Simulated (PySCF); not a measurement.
**B2NH4F: NMR shielding calculation**

- system: B2NH4F, SMILES BNBF
- method: GIAO PBE0/cc-pVDZ NMR shielding, non-relativistic, gas phase (PySCF 2.14.0)

The geometry comes from this level: GFN2-xTB. It belongs to a series of runs on one base structure; here: PBE0/cc-pVDZ; grid level 1. Figures and captions count atoms from 1; the log counts them from 0 in places.

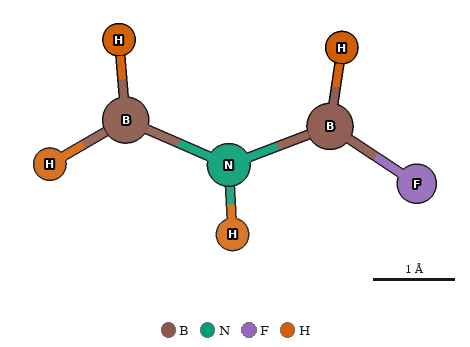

The input geometry (ball-and-stick view, seen at a tilt). Bond lengths as drawn: B–F 1.33 Å, B–H 1.17 Å, B–N 1.41 Å and H–N 1.01 Å.

### Input file
```
{"job": {"kind": "nmr", "xc": "PBE0", "basis": "cc-pVDZ", "pop": true, "grid": 1}, "charge": 0, "multiplicity": 1}
B      1.280276     0.285946    -0.052250
N      0.048568    -0.370338    -0.230158
B     -1.231002     0.017550     0.217797
F     -2.252269    -0.776150    -0.080444
H      2.249557    -0.185307    -0.506854
H      1.295976     1.288762     0.545504
H      0.061040    -1.240393    -0.748404
H     -1.443088     0.989343     0.830245
```

The first line tells a small driver script what to run in PySCF; the rest is the geometry in Å.

Run on 1 CPU thread, shared host.

Run as:
```bash
OMP_NUM_THREADS=1 python <driver script> task.json out
```

### The program's output
```
final grid: 30672 points
cycle   1  E = -206.5428390152  dE =  3.010e-01  |g| = 4.935e-01  |ddm| = 5.456e+00
cycle   2  E = -206.5123220315  dE =  3.052e-02  |g| = 6.736e-01  |ddm| = 1.533e+00
cycle   3  E = -206.5878198856  dE = -7.550e-02  |g| = 4.818e-02  |ddm| = 8.101e-01
cycle   4  E = -206.5882596061  dE = -4.397e-04  |g| = 2.051e-02  |ddm| = 1.039e-01
cycle   5  E = -206.5883384844  dE = -7.888e-05  |g| = 7.782e-03  |ddm| = 3.474e-02
cycle   6  E = -206.5883520797  dE = -1.360e-05  |g| = 1.033e-03  |ddm| = 1.159e-02
cycle   7  E = -206.5883523618  dE = -2.821e-07  |g| = 2.436e-04  |ddm| = 2.582e-03
cycle   8  E = -206.5883523783  dE = -1.649e-08  |g| = 2.779e-05  |ddm| = 5.359e-04
cycle   9  E = -206.5883523785  dE = -2.024e-10  |g| = 5.997e-06  |ddm| = 7.209e-05
converged SCF energy = -206.5883523785

GIAO shielding tensors (ppm)
atom      isotropic    diamagn.    paramagn.     s11        s22        s33       span
  0 B       65.725     202.342    -136.617     26.544     37.751    132.879    106.335
  1 N      116.321     297.799    -181.478     -7.992    115.197    241.757    249.749
  2 B       81.103     203.206    -122.103     58.293     84.349    100.668     42.375
  3 F      255.610     460.870    -205.261     88.412    240.454    437.963    349.552
  4 H       26.127      31.093      -4.965     24.185     27.048     27.150      2.965
  5 H       26.137      32.234      -6.097     23.709     27.254     27.450      3.741
  6 H       25.271      28.620      -3.349     22.536     25.768     27.510      4.974
  7 H       27.101      31.819      -4.719     25.189     26.881     29.232      4.042
```

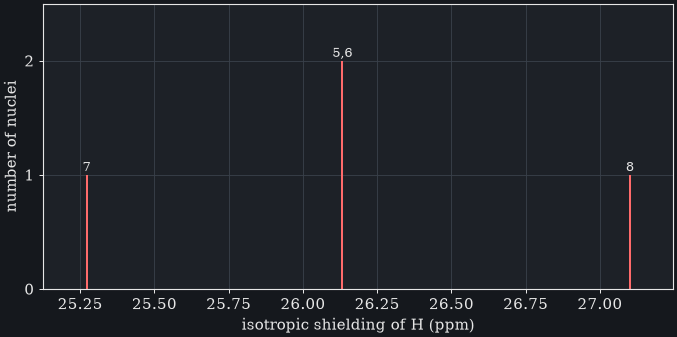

Isotropic shieldings of the hydrogen nuclei in this fixed geometry, labelled by atom number; shielding grows to the right, so chemical shift grows to the left. The least shielded is H7 (25.3 ppm), the most shielded H8 (27.1 ppm).

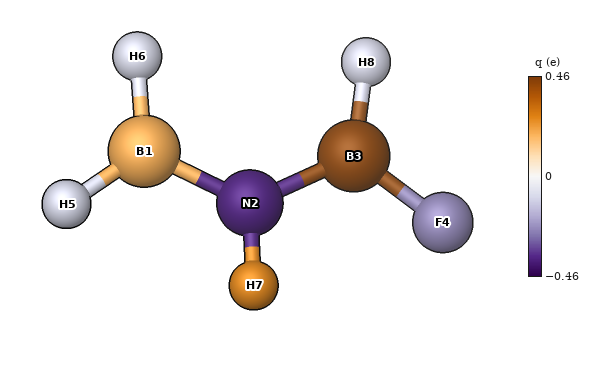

ESP-fitted charges, as the colour of each atom (ball-and-stick view, seen at an oblique angle; atoms are numbered from 1 in the order of the input). By element: B +0.20 to +0.44, N −0.37, F −0.25 and H −0.10 to +0.26 e.

### Results in brief

- outcome: converged
- total energy: −206.588352 hartree
- HOMO: −9.35 eV
- LUMO: −0.88 eV
- dipole moment: 0.90 D
- isotropic shielding, B: 65.7 to 81.1 ppm
- isotropic shielding, N: 116.3 ppm
- isotropic shielding, F: 255.6 ppm
- isotropic shielding, H: 25.3 to 27.1 ppm
- wall time: 2.7 s
- peak memory: 0.32 GiB

### Remarks

Settings chosen away from the usual ones: PBE0/cc-pVDZ; grid level 1.

Hardware: one thread of Arm Neoverse V2. The machine was shared with other jobs.
